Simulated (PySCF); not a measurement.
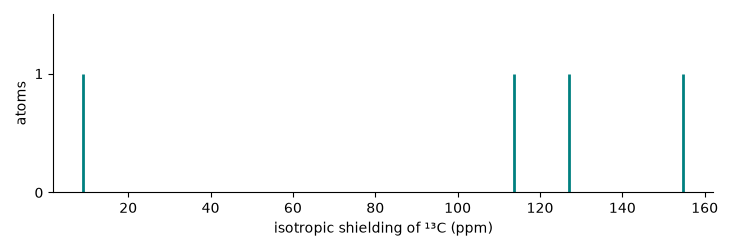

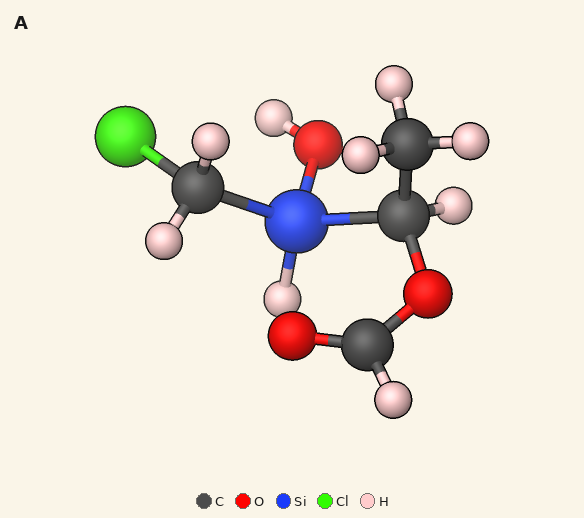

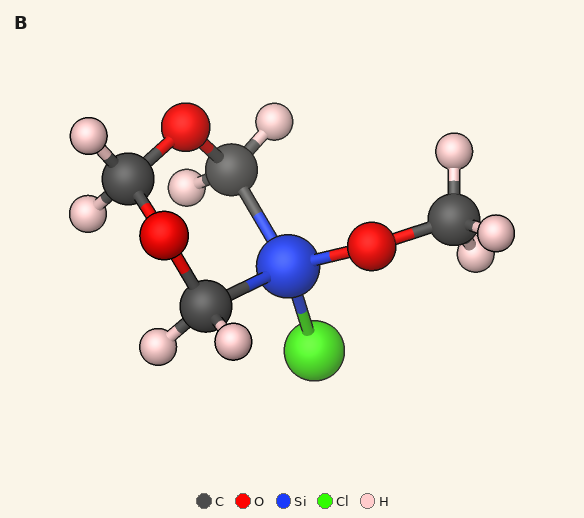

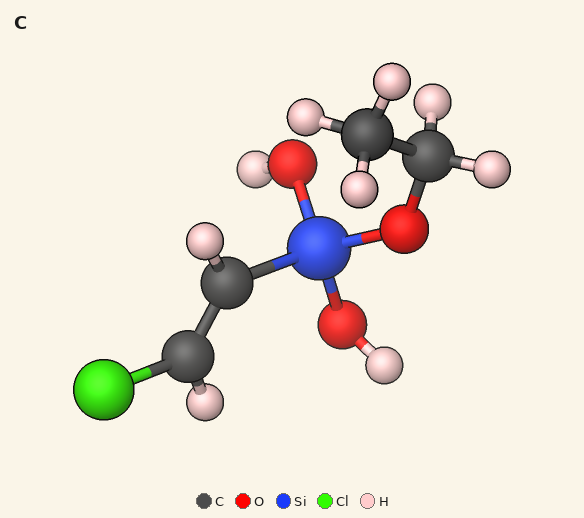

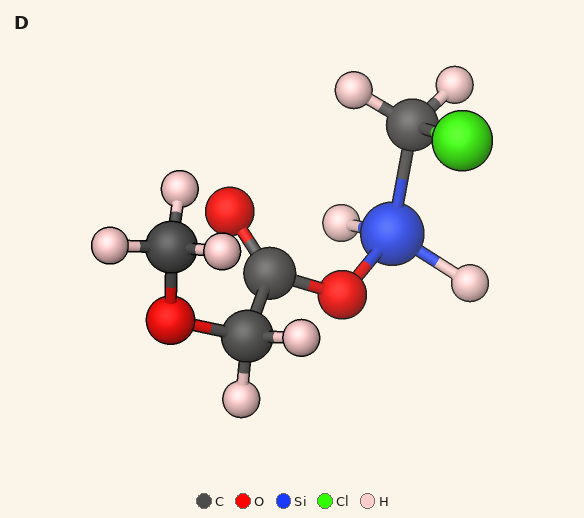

The sticks are computed shieldings of one of the molecules, for one fixed geometry (GFN2-xTB) with near-equal lines merged to their mean. Low shielding means a high chemical shift. Method: GIAO PBE0/pcSseg-1 NMR shielding, non-relativistic, gas phase (PySCF 2.14.0).

Match the spectrum to a structure.

Answer. D, `COCC(=O)O[SiH2]CCl`. Its 4 C atoms give lines at 9.1, 113.8, 127.1, 154.8 ppm.

The geometry is semi-empirical. Around Si such bond lengths and angles can be off by a tenth of an ångström or more and by several degrees, and values that hang on the shape move with them.

Timing: 4 timed runs behind this (PBE0/pcSseg-1 NMR shielding; inputs of 18 atoms) took 33 to 38 s of wall time each, on one thread of Intel Xeon 6975P-C. The hosts were shared with other jobs.
